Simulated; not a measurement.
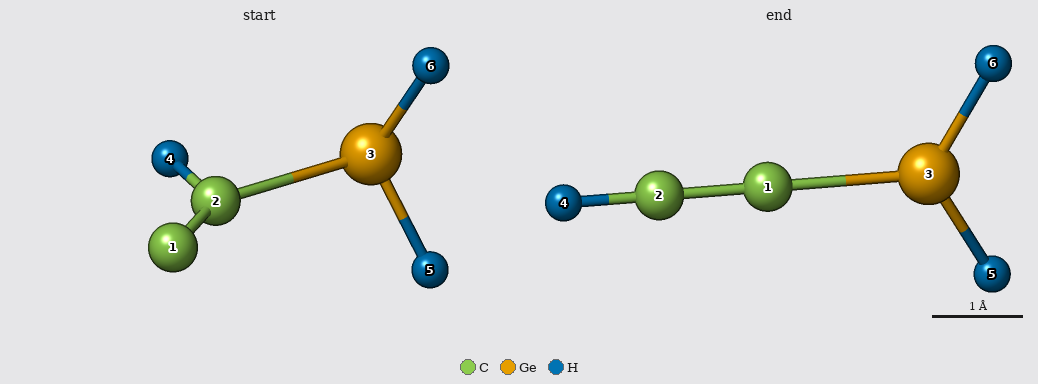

The structure of C2H3Ge (charge +1) before (left) and after (right) a relaxation, at one scale.

Style: ball-and-stick. Shown at a tilt.

The run prepares an end point of a later path (hydrogen shift) calculation, from a guessed geometry.

These are results of RKS revPBE-D4/def2-SVP, not measurements. (no spin polarisation; force threshold 0.02 eV/Å; at most 50 steps)

### Summarise the run.

The energy falls by 4.379 eV in 22 geometry steps. The largest force component goes from 8.6 to 0.011 eV/Å. The largest move after the best rigid fit is that of H4, 1.74 Å. By element the largest moves are H 1.74 Å, C 1.64 Å, Ge 0.63 Å. Some distances before and after: Ge3–H4 2.263 → 4.162 Å, C1–Ge3 3.110 → 1.836 Å, C2–Ge3 2.061 → 3.073 Å, C1–C2 1.178 → 1.237 Å. New bonds form: C1–Ge3 (3.11 → 1.84 Å). Bonds break: C2–Ge3 (2.06 → 3.07 Å). Among the angles between lasting bonds that change: C1–C2–H4 127.8° → 180.0°. The run took roughly 40 core-seconds on a shared host.
